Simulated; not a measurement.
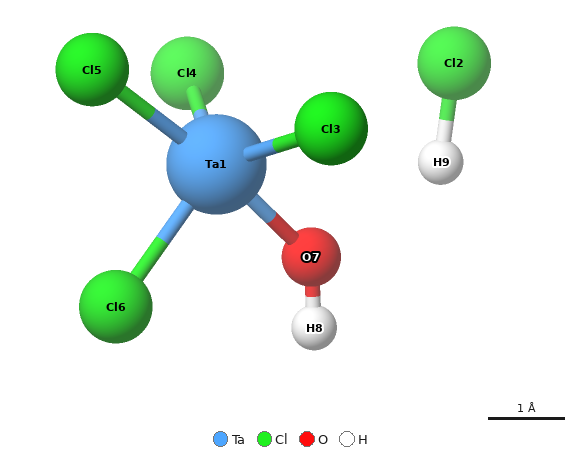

This is the input geometry for a relaxation of TaH₂OCl₅. A ball-and-stick model, seen at a tilt.

The run was meant to prepare an end point of a later path (reaction) calculation, from a guessed geometry; whether the relaxed structure still is that end point isn't judged here.

Computed with RHF/def2-SVP.

Input
```yaml
crystal:
  periodic: [false, false, false]
  atoms:
    - { symbol: Ta, position_ang: [-0.417778, -0.282901, 0.197119] }
    - { symbol: Cl, position_ang: [3.247478, -0.069758, 0.468246] }
    - { symbol: Cl, position_ang: [0.213063, 0.640804, 2.212474] }
    - { symbol: Cl, position_ang: [0.55562, 0.046114, -1.863118] }
    - { symbol: Cl, position_ang: [-1.869285, 1.52594, -0.178714] }
    - { symbol: Cl, position_ang: [-2.274982, -1.671322, 0.232553] }
    - { symbol: O, position_ang: [0.619192, -1.918166, 0.53292] }
    - { symbol: H, position_ang: [0.414209, -2.827373, 0.690238] }
    - { symbol: H, position_ang: [2.731484, -1.276337, 0.627181] }
basis:
  gaussian: { orbitals: def2-SVP }
hamiltonian:
  xc: hf
relax:
  f_tol: 0.03
  max_steps: 50
output:
  orbitals: {}
```

Command:
```bash
dft run input.yaml --threads 4 --pin off --max-ram 5120MiB --backend cpu --events-out ev --progress --plain --runs-dir out
```

Q: Where does the relaxation end?

A: The atom that moves furthest after the best rigid fit is Cl2 (0.85 Å). By element the largest moves are Cl 0.85 Å, H 0.22 Å, O 0.21 Å, Ta 0.21 Å. Among the contacts that change: Ta1–O7 1.965 → 1.877 Å, Cl2–H9 1.322 → 1.271 Å, Ta1–Cl6 2.319 → 2.333 Å, Ta1–Cl5 2.349 → 2.358 Å. Bond angles that change, for instance: Ta1–O7–H8 135.6° → 150.9°, Cl3–Ta1–Cl4 127.6° → 117.4°, Cl3–Ta1–Cl6 116.5° → 121.3°. Over 10 accepted moves (11 points after the start) the energy falls by 0.262 eV. The largest force component goes from 1.4 to 0.023 eV/Å. The line search rejected the trial step at point 10 of the run, counted from 0. The forces were under the threshold at step 8 (counted from 0), but the run went on from there.

History of the run:

| step | E − E(0), eV | largest force component, eV/Å | note |
| --- | --- | --- | --- |
| 0 | 0.0000 | 1.4136 |  |
| 1 | -0.1396 | 0.9440 |  |
| 2 | -0.1799 | 1.0114 |  |
| 3 | -0.2253 | 0.5738 |  |
| 4 | -0.2467 | 0.2012 |  |
| 5 | -0.2560 | 0.6010 |  |
| 6 | -0.2562 | 0.5936 |  |
| 7 | -0.2613 | 0.0493 |  |
| 8 | -0.2621 | 0.0135 |  |
| 9 | -0.2623 | 0.0391 |  |
| 10 | -0.2621 | 0.0790 | rejected |
| 11 | -0.2624 | 0.0234 |  |

Final geometry:

```xyz
9

Ta   -0.6241   -0.2767    0.1853
Cl    3.9458   -0.5348    0.6118
Cl    0.1287    0.7813    2.0876
Cl    0.4588    0.2000   -1.7908
Cl   -2.1981    1.4347   -0.2051
Cl   -2.4186   -1.7656    0.2556
O     0.4729   -1.7666    0.5020
H     0.5840   -2.6936    0.6506
H     2.8696   -1.2117    0.6218
```

After the run, drawn alike:

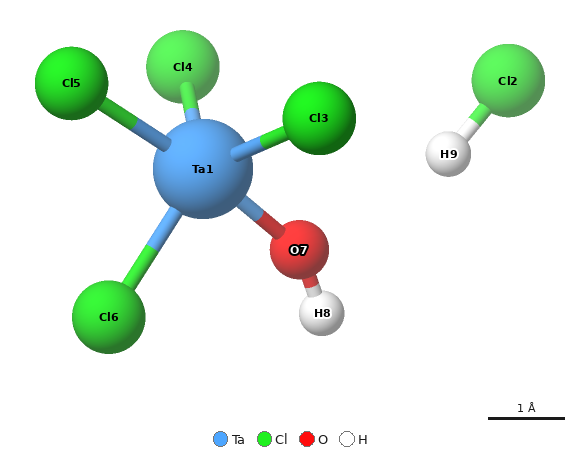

Limits of the set-up: the start holds two separate molecules, 2.2 Å apart at their closest, whose relative position is a soft coordinate and is computed without a dispersion correction; Hartree-Fock leaves out electron correlation.

Run time: the run behind this (9 atoms in its input) took 22 s of wall time on 4 threads of Arm Neoverse V2, with a peak memory of 0.48 GiB. The host was shared with other jobs. The program was a development build.
